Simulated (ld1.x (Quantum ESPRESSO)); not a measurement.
Run report: Gd, pseudopotential generation

- system: gadolinium (Gd, Z = 64), core [Kr] 4d10 4f7, reference valence 5s2 5p6 5d1.5 6s1.5 6p0, valence charge 11.
- method: PAW potential, revPBE, scalar-relativistic, made with ld1.x (Quantum ESPRESSO) 7.5

### The input
```
 &input
   title='Gd', zed=64., rel=1, dft='REVPBE', iswitch=3,
   config='[Xe] 4f7 5d1.5 6s1.5 6p0',
   nld=3, rlderiv=3.90, eminld=-6.0, emaxld=5.0, deld=0.02
 /
 &inputp
   pseudotype=3, lpaw=.true., tm=.true., lloc=-1, rcloc=3.40,
   nlcc=.true., new_core_ps=.true., rcore=1.90,
   which_augfun='PSQ', rmatch_augfun_nc=.true.,
   file_pseudopw='Gd.UPF', file_wfcaegen='ae.wfc', file_wfcncgen='nc.wfc', file_beta='beta', file_chi='chi', file_wfcusgen='us.wfc'
 /
6
5S  1  0   2.00   0.00  1.70  2.20  0.0
6S  2  0   1.50   0.00  1.70  2.20  0.0
5P  2  1   6.00   0.00  2.05  2.30  0.0
6P  3  1   0.00   0.00  2.05  2.30  0.0
5D  3  2   1.50   0.00  3.10  3.60  0.0
5D  3  2   0.00   1.40  3.10  3.60  0.0
 &test
   configts(1)='5s2 5p6 5d1.5 6s1.5 6p0'
 /
```

Hardware: 1 CPU thread, shared host.

Command:
```bash
ld1.x < Gd.in > Gd.out
```

### The program's output
```
     Program LD1 v.7.5
     --------------------------- All-electron run ----------------------------

     Gd
     scalar relativistic calculation

     atomic number is 64.00
     dft =REVPBE   lsd =0 sic =0 latt =0  beta=0.20 tr2=1.0E-14
     Exchange-correlation= REVPBE
                           (   1   4   4   4   0   0   0)
     mesh =1263 r(mesh) = 101.10069 a.u. xmin = -7.00 dx = 0.01250
     1 Ry =  13.60569312 eV, c = 137.03599908

     n l     nl                  e(Ry)          e(Ha)          e(eV)
     1 0     1S 1( 2.00)     -3682.7000     -1841.3500    -50105.6857
     2 0     2S 1( 2.00)      -608.0178      -304.0089     -8272.5034
     2 1     2P 1( 6.00)      -540.9920      -270.4960     -7360.5706
     3 0     3S 1( 2.00)      -134.7538       -67.3769     -1833.4194
     3 1     3P 1( 6.00)      -113.9949       -56.9975     -1550.9802
     4 0     4S 1( 2.00)       -27.1025       -13.5512      -368.7478
     4 1     4P 1( 6.00)       -20.2610       -10.1305      -275.6650
     3 2     3D 1(10.00)       -86.6201       -43.3100     -1178.5261
     5 0     5S 1( 2.00)        -3.5979        -1.7989       -48.9513
     5 1     5P 1( 6.00)        -1.9505        -0.9752       -26.5373
     4 2     4D 1(10.00)       -10.8012        -5.4006      -146.9573
     4 3     4F 1( 7.00)        -0.5810        -0.2905        -7.9053
     5 2     5D 1( 1.50)        -0.1510        -0.0755        -2.0548
     6 0     6S 1( 1.50)        -0.2811        -0.1405        -3.8245
     6 1     6P 1( 0.00)        -0.0883        -0.0441        -1.2013

     final scf error:  5.1E-15 reached in  32 iterations

     Etot =  -22542.775817 Ry,  -11271.387908 Ha, -306710.089900 eV

     Ekin =   24208.724961 Ry,   12104.362481 Ha,  329376.482720 eV
     Encl =  -54994.234327 Ry,  -27497.117163 Ha, -748234.675786 eV
     Eh   =    8740.426416 Ry,    4370.213208 Ha,  118919.559580 eV
     Exc  =    -497.692867 Ry,    -248.846433 Ha,   -6771.456415 eV

     normalization and overlap integrals

     s(1S/1S) =  1.000000  <r> =   0.0219  <r2> =    0.0007  r(max) =   0.0140
     s(2S/2S) =  1.000000  <r> =   0.0933  <r2> =    0.0103  r(max) =   0.0794
     s(2P/2P) =  1.000000  <r> =   0.0824  <r2> =    0.0083  r(max) =   0.0642
     s(3S/3S) =  1.000000  <r> =   0.2443  <r2> =    0.0682  r(max) =   0.2239
     s(3P/3P) =  1.000000  <r> =   0.2430  <r2> =    0.0684  r(max) =   0.2212
     s(4S/4S) =  1.000000  <r> =   0.5528  <r2> =    0.3448  r(max) =   0.5174
     s(4P/4P) =  1.000000  <r> =   0.5851  <r2> =    0.3892  r(max) =   0.5372
     s(3D/3D) =  1.000000  <r> =   0.2211  <r2> =    0.0575  r(max) =   0.1811
     s(5S/5S) =  1.000000  <r> =   1.3341  <r2> =    2.0023  r(max) =   1.1956
     s(5P/5P) =  1.000000  <r> =   1.5645  <r2> =    2.7835  r(max) =   1.3547
     s(4D/4D) =  1.000000  <r> =   0.6358  <r2> =    0.4689  r(max) =   0.5577
     s(4F/4F) =  1.000000  <r> =   0.8680  <r2> =    0.9968  r(max) =   0.5647
     s(5D/5D) =  1.000000  <r> =   2.9764  <r2> =   11.1759  r(max) =   1.9711
     s(6S/6S) =  1.000000  <r> =   4.0822  <r2> =   19.0059  r(max) =   3.4595
     s(6P/6P) =  1.000000  <r> =   5.9539  <r2> =   41.2740  r(max) =   4.6698

     ------------------------ End of All-electron run ------------------------

     --------------------- Generating PAW atomic setup --------------------

      Generating local potential from pseudized AE potential:
      Matching radius rcloc =   3.4000

      Local pseudo, rcloc= 3.374 Estimated cut-off energy=     2.09 Ry

      Computing core charge for nlcc:

       r > 1.92 : true rho core
      Core charge pseudized with two Bessel functions
      Integrated core pseudo-charge :   2.95
      Wfc-us  5S rcutus= 2.206  Estimated cut-off energy=    11.44 Ry
      Wfc-us  6S rcutus= 2.206  Estimated cut-off energy=    23.09 Ry
      Wfc-us  5P rcutus= 2.319  Estimated cut-off energy=    15.71 Ry
      Wfc-us  6P rcutus= 2.319  Estimated cut-off energy=    28.32 Ry
      Wfc-us  5D rcutus= 3.637  Estimated cut-off energy=     8.73 Ry
      Wfc-us  5D rcutus= 3.637  Estimated cut-off energy=     8.26 Ry

     Required augmentation: PSQ   radius:    3.600000

     Q pseudized with Bessel functions
     Expected ecutrho=     118.2731 due to l1=  0   l2=  2

 %%%%%%%%%%%%%%%%%%%%%%%%%%%%%%%%%%%%%%%%%%%%%%%%%%%%%%%%%%%%%%%%%%%%%%%%%%%%%%
     Error in routine new_paw_hamiltonian (1):
     negative rho
 %%%%%%%%%%%%%%%%%%%%%%%%%%%%%%%%%%%%%%%%%%%%%%%%%%%%%%%%%%%%%%%%%%%%%%%%%%%%%%

     stopping ...
```

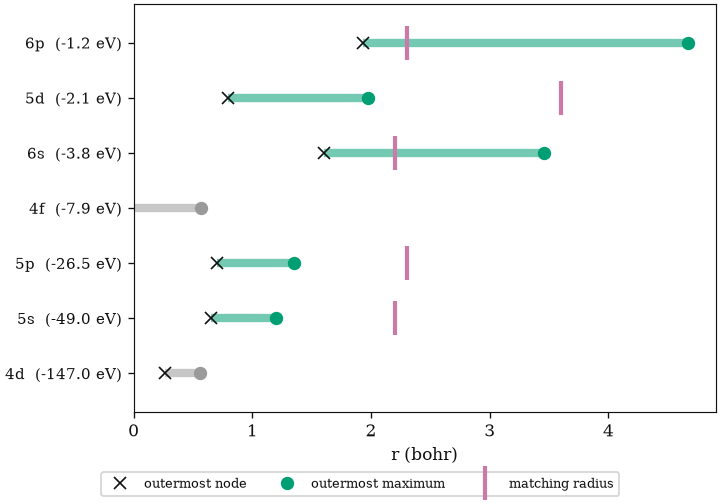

Fig. 1: Outer shells of the all-electron reference atom: each bar runs from the outermost node (or the nucleus) to the outermost maximum of u(r); the tick is the radius chosen for the pseudo-wave. Shells without a tick have no pseudo-wave of their own. Levels, nodes and maxima are from ld1.x, scalar-relativistic.

- Radii against the shells: 5s: 2.20 bohr, outside the maximum; 5p: 2.30 bohr, outside the maximum; 6s: 2.20 bohr, between node and maximum; 5d: 3.60 bohr, outside the maximum; 6p: 2.30 bohr, between node and maximum.

### Outcome

```
quantity                value
 outcome  ended with an error
```

### What went wrong

The generator stopped with the message “new_paw_hamiltonian: negative rho”. In words: the spherical valence density built from the smooth waves and the augmentation charge turned negative at some radius. The open f shell is frozen into the core, so the potential fits one valence alone and carries no f magnetism.

Cost: the calculation behind this lasted 0.29 s of wall time on one thread (processor not recorded).
